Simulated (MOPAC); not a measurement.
## Run report: CH$_{8}$BNSi (charge +1), geometry relaxation (part 1 of 2)

System: CH$_{8}$BNSi, charge +1, multiplicity 2.
Method: PM7, unrestricted, dispersion built in (MOPAC 23.2.5).

The geometry was optimised with PM7.

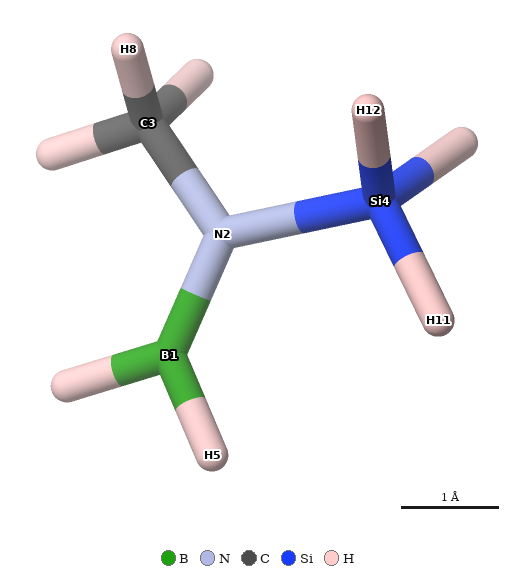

Fig. 1: The structure as given in the input (stick view, seen at a tilt; atoms are numbered from 1 in the order of the input). Bond lengths as drawn: B–H 1.19 Å, B–N 1.37 Å, C–H 1.11 Å, C–N 1.48 Å, H–Si 1.46 Å and N–Si 1.80 Å.

## Input file (job.mop)
```
PM7 CYCLES=300 DISP GNORM=0.05 UHF DOUBLET CHARGE=1 AUX(PRECISION=9) THREADS=1
CH8BNSi charge 1

B      0.856371 +1     0.817726 +1     1.094854 +1
N      0.072114 +1     0.130509 +1     0.210451 +1
C     -1.374528 +1     0.004708 +1     0.476070 +1
Si     0.709693 +1    -0.645933 +1    -1.285549 +1
H      2.021540 +1     1.032877 +1     1.070737 +1
H      0.531699 +1     1.358506 +1     2.098464 +1
H     -1.660989 +1     0.524726 +1     1.413393 +1
H     -1.994516 +1     0.459216 +1    -0.321489 +1
H     -1.691718 +1    -1.048621 +1     0.606974 +1
H      0.445250 +1    -2.077879 +1    -1.243151 +1
H      2.144205 +1    -0.419396 +1    -1.380546 +1
H      0.049081 +1    -0.075053 +1    -2.451680 +1
```

Launched with:
```bash
mopac job.mop
```

## The program's output
```
MOPAC v23.2.5
PM7 CALCULATION RESULTS

 *  PM7        - The PM7 Hamiltonian to be used
 *  DOUBLET    - SPIN STATE DEFINED AS A DOUBLET
 *  UHF        - UNRESTRICTED HARTREE-FOCK CALCULATION
 *
 *
 *
 *                 CHARGE ON SYSTEM = +1
 *
 *
 *
 *  THREADS=1  - MULTI-THREADING NOT USED
 *  CYCLES=    - DO A MAXIMUM OF 300 STEPS
 *  GNORM      - EXIT WHEN GRADIENT NORM DROPS BELOW 0.050
 *  AUX        - OUTPUT AUXILIARY INFORMATION
 *  DISP       - PRINT DISPERSION AND HYDROGEN BOND ENERGIES
PM7 CYCLES=300 DISP GNORM=0.05 UHF DOUBLET CHARGE=1 AUX(PRECISION=9) THREADS=1
 CH8BNSi charge 1

   ATOM   CHEMICAL          X               Y               Z
  NUMBER   SYMBOL      (ANGSTROMS)     (ANGSTROMS)     (ANGSTROMS)

     1       B          0.85637100  *   0.81772600  *   1.09485400  *
     2       N          0.07211400  *   0.13050900  *   0.21045100  *
     3       C         -1.37452800  *   0.00470800  *   0.47607000  *
     4      Si          0.70969300  *  -0.64593300  *  -1.28554900  *
     5       H          2.02154000  *   1.03287700  *   1.07073700  *
     6       H          0.53169900  *   1.35850600  *   2.09846400  *
     7       H         -1.66098900  *   0.52472600  *   1.41339300  *
     8       H         -1.99451600  *   0.45921600  *  -0.32148900  *
     9       H         -1.69171800  *  -1.04862100  *   0.60697400  *
    10       H          0.44525000  *  -2.07787900  *  -1.24315100  *
    11       H          2.14420500  *  -0.41939600  *  -1.38054600  *
    12       H          0.04908100  *  -0.07505300  *  -2.45168000  *

          CARTESIAN COORDINATES

    NO.       ATOM           X           Y           Z

     1         B          0.8564      0.8177      1.0949
     2         N          0.0721      0.1305      0.2105
     3         C         -1.3745      0.0047      0.4761
     4        Si          0.7097     -0.6459     -1.2855
     5         H          2.0215      1.0329      1.0707
     6         H          0.5317      1.3585      2.0985
     7         H         -1.6610      0.5247      1.4134
     8         H         -1.9945      0.4592     -0.3215
     9         H         -1.6917     -1.0486      0.6070
    10         H          0.4452     -2.0779     -1.2432
    11         H          2.1442     -0.4194     -1.3805
    12         H          0.0491     -0.0751     -2.4517

           Empirical Formula: C H8 N B Si  =    12 atoms

      MOLECULAR POINT GROUP   :   Cs

 DOUBLET STATE CALCULATION

          UHF CALCULATION, NO. OF ALPHA ELECTRONS =   12
                           NO. OF BETA  ELECTRONS =   11

          Geometry optimization using EF

          DIAGONAL MATRIX USED AS START HESSIAN
```

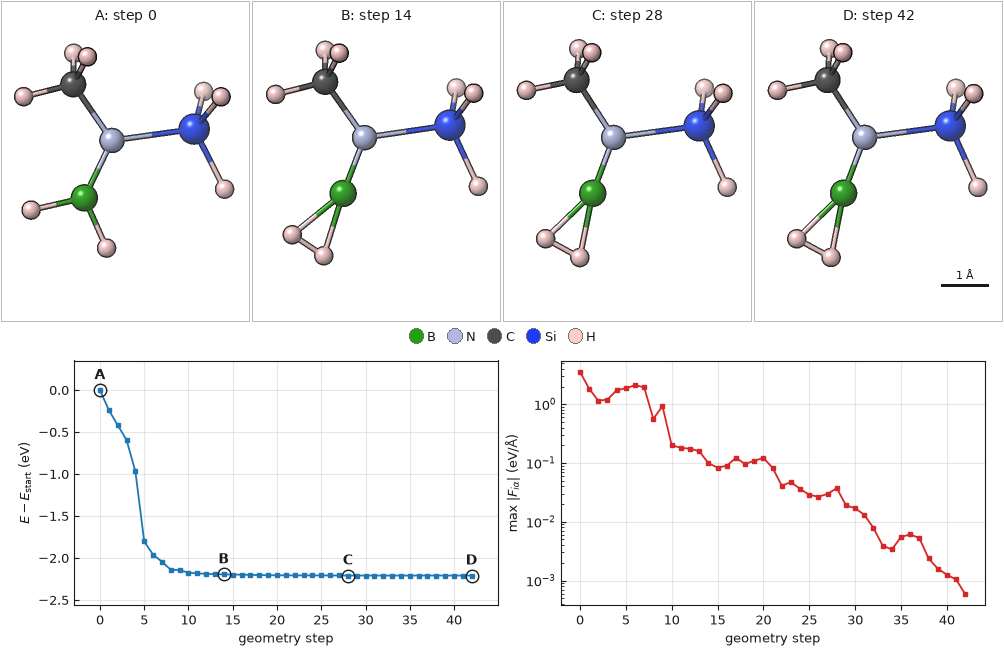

Fig. 2: Frames of the relaxation (ball-and-stick view, seen at a tilt) above the curves, on which the letters mark them (steps are counted from 0).

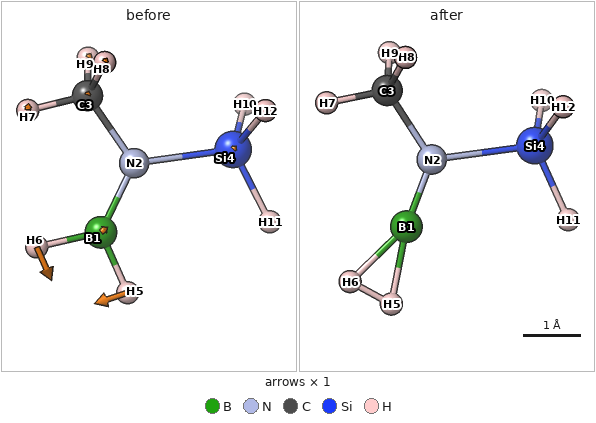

Fig. 3: Before (left) and after (right) the relaxation, at one scale (ball-and-stick view, seen at a tilt). The orange arrows give the displacements, at true length. H6 moves most after the best rigid fit: 0.68 Å. By element the largest moves are H 0.68 Å, B 0.17 Å, Si 0.10 Å, C 0.10 Å, N 0.07 Å. Among the contacts that change: H5–H6 1.839 → 0.848 Å, B1–H5 1.185 → 1.406 Å, B1–N2 1.367 → 1.279 Å, N2–Si4 1.802 → 1.875 Å. Among the angles that change: H5–B1–H6 101.8° → 35.1°, N2–B1–H5 129.9° → 170.2°, N2–B1–H6 128.3° → 154.7°. After 42 geometry steps the energy has fallen by 2.208 eV. Largest force component: 3.6 eV/Å at the start, 0.00059 eV/Å at the end. (Atoms are counted from 1 in the order of the input.)

```
 CYCLE:     1 TIME:   0.008 TIME LEFT:  2.00D  GRAD.:   149.257 HEAT:  194.5719
 CYCLE:     2 TIME:   0.008 TIME LEFT:  2.00D  GRAD.:    87.796 HEAT:  189.1317
 CYCLE:     3 TIME:   0.004 TIME LEFT:  2.00D  GRAD.:    44.787 HEAT:  184.9743
 CYCLE:     4 TIME:   0.004 TIME LEFT:  2.00D  GRAD.:    58.995 HEAT:  180.9199
 CYCLE:     5 TIME:   0.004 TIME LEFT:  2.00D  GRAD.:    78.543 HEAT:  172.3275
 CYCLE:     6 TIME:   0.004 TIME LEFT:  2.00D  GRAD.:   113.932 HEAT:  153.0258
 CYCLE:     7 TIME:   0.008 TIME LEFT:  2.00D  GRAD.:    93.207 HEAT:  149.4112
 CYCLE:     8 TIME:   0.004 TIME LEFT:  2.00D  GRAD.:    98.512 HEAT:  147.4661
 CYCLE:     9 TIME:   0.004 TIME LEFT:  2.00D  GRAD.:    28.677 HEAT:  145.2469
 CYCLE:    10 TIME:   0.004 TIME LEFT:  2.00D  GRAD.:    37.416 HEAT:  145.1815
 CYCLE:    11 TIME:   0.004 TIME LEFT:  2.00D  GRAD.:    11.220 HEAT:  144.4223
 CYCLE:    12 TIME:   0.004 TIME LEFT:  2.00D  GRAD.:     8.337 HEAT:  144.2652
 CYCLE:    13 TIME:   0.000 TIME LEFT:  2.00D  GRAD.:    10.344 HEAT:  144.1246
 CYCLE:    14 TIME:   0.004 TIME LEFT:  2.00D  GRAD.:     7.333 HEAT:  144.0361
 CYCLE:    15 TIME:   0.004 TIME LEFT:  2.00D  GRAD.:     4.668 HEAT:  143.9853
 CYCLE:    16 TIME:   0.004 TIME LEFT:  2.00D  GRAD.:     4.865 HEAT:  143.9337
 CYCLE:    17 TIME:   0.004 TIME LEFT:  2.00D  GRAD.:     5.264 HEAT:  143.8986
 CYCLE:    18 TIME:   0.000 TIME LEFT:  2.00D  GRAD.:     5.623 HEAT:  143.8459
 CYCLE:    19 TIME:   0.004 TIME LEFT:  2.00D  GRAD.:     4.886 HEAT:  143.7942
 CYCLE:    20 TIME:   0.004 TIME LEFT:  2.00D  GRAD.:     4.815 HEAT:  143.7468
 CYCLE:    21 TIME:   0.004 TIME LEFT:  2.00D  GRAD.:     4.913 HEAT:  143.7270
 CYCLE:    22 TIME:   0.000 TIME LEFT:  2.00D  GRAD.:     2.813 HEAT:  143.7124
 CYCLE:    23 TIME:   0.004 TIME LEFT:  2.00D  GRAD.:     1.879 HEAT:  143.7007
 CYCLE:    24 TIME:   0.004 TIME LEFT:  2.00D  GRAD.:     1.670 HEAT:  143.6948
 CYCLE:    25 TIME:   0.004 TIME LEFT:  2.00D  GRAD.:     1.422 HEAT:  143.6911
 CYCLE:    26 TIME:   0.000 TIME LEFT:  2.00D  GRAD.:     1.346 HEAT:  143.6873
 CYCLE:    27 TIME:   0.004 TIME LEFT:  2.00D  GRAD.:     1.723 HEAT:  143.6813
 CYCLE:    28 TIME:   0.004 TIME LEFT:  2.00D  GRAD.:     1.778 HEAT:  143.6742
 CYCLE:    29 TIME:   0.004 TIME LEFT:  2.00D  GRAD.:     1.754 HEAT:  143.6657
 CYCLE:    30 TIME:   0.004 TIME LEFT:  2.00D  GRAD.:     1.069 HEAT:  143.6625
 CYCLE:    31 TIME:   0.004 TIME LEFT:  2.00D  GRAD.:     0.730 HEAT:  143.6594
 CYCLE:    32 TIME:   0.004 TIME LEFT:  2.00D  GRAD.:     0.555 HEAT:  143.6584
 CYCLE:    33 TIME:   0.000 TIME LEFT:  2.00D  GRAD.:     0.405 HEAT:  143.6573
 CYCLE:    34 TIME:   0.004 TIME LEFT:  2.00D  GRAD.:     0.234 HEAT:  143.6571
 CYCLE:    35 TIME:   0.004 TIME LEFT:  2.00D  GRAD.:     0.181 HEAT:  143.6570
 CYCLE:    36 TIME:   0.004 TIME LEFT:  2.00D  GRAD.:     0.226 HEAT:  143.6568
 CYCLE:    37 TIME:   0.000 TIME LEFT:  2.00D  GRAD.:     0.316 HEAT:  143.6566
 CYCLE:    38 TIME:   0.004 TIME LEFT:  2.00D  GRAD.:     0.262 HEAT:  143.6565
 CYCLE:    39 TIME:   0.004 TIME LEFT:  2.00D  GRAD.:     0.109 HEAT:  143.6564
 CYCLE:    40 TIME:   0.000 TIME LEFT:  2.00D  GRAD.:     0.096 HEAT:  143.6564
 CYCLE:    41 TIME:   0.004 TIME LEFT:  2.00D  GRAD.:     0.070 HEAT:  143.6564
 CYCLE:    42 TIME:   0.004 TIME LEFT:  2.00D  GRAD.:     0.053 HEAT:  143.6563
 CYCLE:    43 TIME:   0.004 TIME LEFT:  2.00D  GRAD.:     0.037 HEAT:  143.6563

     GRADIENT =  0.03694 IS LESS THAN CUTOFF =  0.05000

 -------------------------------------------------------------------------------
 PM7 CYCLES=300 DISP GNORM=0.05 UHF DOUBLET CHARGE=1 AUX(PRECISION=9) THREADS=1
 CH8BNSi charge 1

     GEOMETRY OPTIMISED USING EIGENVECTOR FOLLOWING (EF).
     SCF FIELD WAS ACHIEVED

                              PM7 CALCULATION

          FINAL HEAT OF FORMATION =        143.65634 KCAL/MOL =     601.05812 KJ/MOL

          TOTAL ENERGY            =     -13109.43641 KCAL/MOL = ELECTRONIC ENERGY + CORE-CORE REPULSION
          ENERGY OF ATOMS         =      13253.53703 KCAL/MOL
                              SUM =        144.10062 KCAL/MOL
          DISPERSION ENERGY       =         -0.44428 KCAL/MOL
                              SUM =        143.65634 KCAL/MOL = FINAL HEAT OF FORMATION

          TOTAL ENERGY            =       -568.47897 EV
          ELECTRONIC ENERGY       =      -1978.09280 EV
          CORE-CORE REPULSION     =       1409.61383 EV
          COSMO AREA              =        130.82 SQUARE ANGSTROMS
          COSMO VOLUME            =        121.77 CUBIC ANGSTROMS

          GRADIENT NORM           =          0.03694          =       0.01066 PER ATOM
          IONIZATION POTENTIAL    =         13.432021 EV
          ALPHA SOMO LUMO (EV)    =        -13.432 -5.566
          BETA  SOMO LUMO (EV)    =        -16.075 -7.631
          NO. OF ALPHA ELECTRONS  =         12
          NO. OF BETA  ELECTRONS  =         11
          MOLECULAR WEIGHT        =         72.9764         POINT GROUP:  Cs

          MOLECULAR DIMENSIONS (Angstroms)

            Atom       Atom       Distance
            H    12    H     6     4.97251
            H     7    H    11     4.47728
            H    10    H     5     2.34648

          SCF CALCULATIONS        =         47

          WALL-CLOCK TIME         =      0.160 SECONDS
          COMPUTATION TIME        =      0.160 SECONDS

   ATOM   CHEMICAL          X               Y               Z
  NUMBER   SYMBOL      (ANGSTROMS)     (ANGSTROMS)     (ANGSTROMS)

     1       B          0.85103082  *   0.75379906  *   0.99048509  *
     2       N          0.03186413  *   0.13261575  *   0.22885314  *
     3       C         -1.41881815  *  -0.02110594  *   0.45587973  *
     4      Si          0.70626999  *  -0.66756611  *  -1.32728964  *
     5       H          1.91662756  *   1.37359813  *   1.66598242  *
     6       H          1.21390588  *   1.50601274  *   2.12270947  *
     7       H         -1.75100967  *   0.47747046  *   1.39196048  *
     8       H         -2.02959007  *   0.42964795  *  -0.36002860  *
     9       H         -1.72511047  *  -1.08793215  *   0.55607824  *
    10       H          0.41636759  *  -2.09134059  *  -1.21270236  *
    11       H          2.13863000  *  -0.40099944  *  -1.36486667  *
    12       H          0.00322811  *  -0.04726962  *  -2.44319150  *

                             CARTESIAN COORDINATES

   1    B        0.851030819     0.753799063     0.990485092
   2    N        0.031864131     0.132615749     0.228853138
   3    C       -1.418818151    -0.021105940     0.455879732
   4   Si        0.706269990    -0.667566108    -1.327289642
   5    H        1.916627564     1.373598134     1.665982422
   6    H        1.213905885     1.506012741     2.122709466
   7    H       -1.751009673     0.477470462     1.391960479
   8    H       -2.029590066     0.429647952    -0.360028603
   9    H       -1.725110467    -1.087932148     0.556078240
  10    H        0.416367592    -2.091340588    -1.212702364
  11    H        2.138630004    -0.400999437    -1.364866671
  12    H        0.003228114    -0.047269622    -2.443191500

           Empirical Formula: C H8 N B Si  =    12 atoms

      MOLECULAR POINT GROUP   :   Cs
```
